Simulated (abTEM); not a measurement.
# Atom columns of ZrB along [110]: a STEM simulation

ZrB in the cubic space group Fm3̄m; a = 4.900 Å. Multislice simulation (abTEM) with 300 keV electrons focused to a probe of 18 mrad half-angle, through 28 Å of crystal along [110], averaged over 2 snapshots of vibrating atoms. The potential is that of free atoms plus the change by bonding from a density by PBE in GPAW (a 550 eV cutoff and 8 × 8 × 8 k-points). The annular bright-field detector collects from 9 to 18 mrad. Columns that are equal by symmetry are averaged.

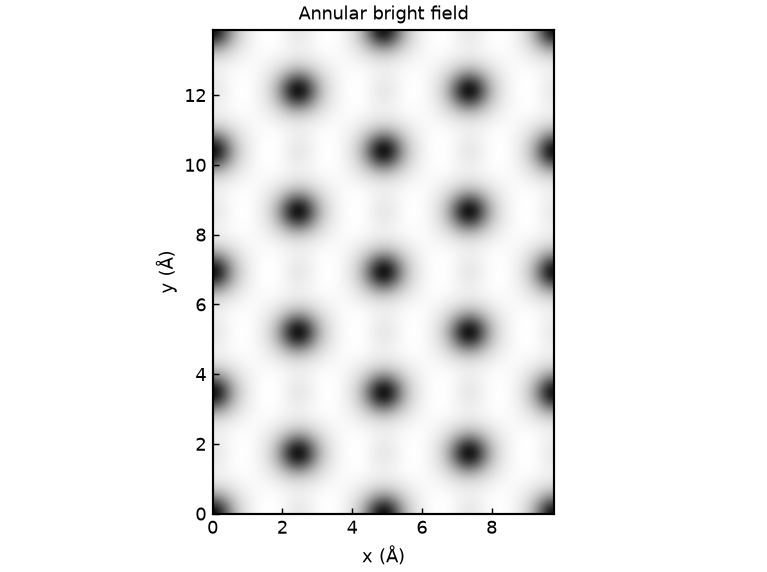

In the annular bright field atoms are dark: the Zr column lies about 44 % under the open gap and B about 3 %.

The run says nothing on whether this crystal structure is the stable one.

The run (abTEM, STEM image, ZrB) took 36 s on 1 thread of Arm Neoverse V1, shared host.
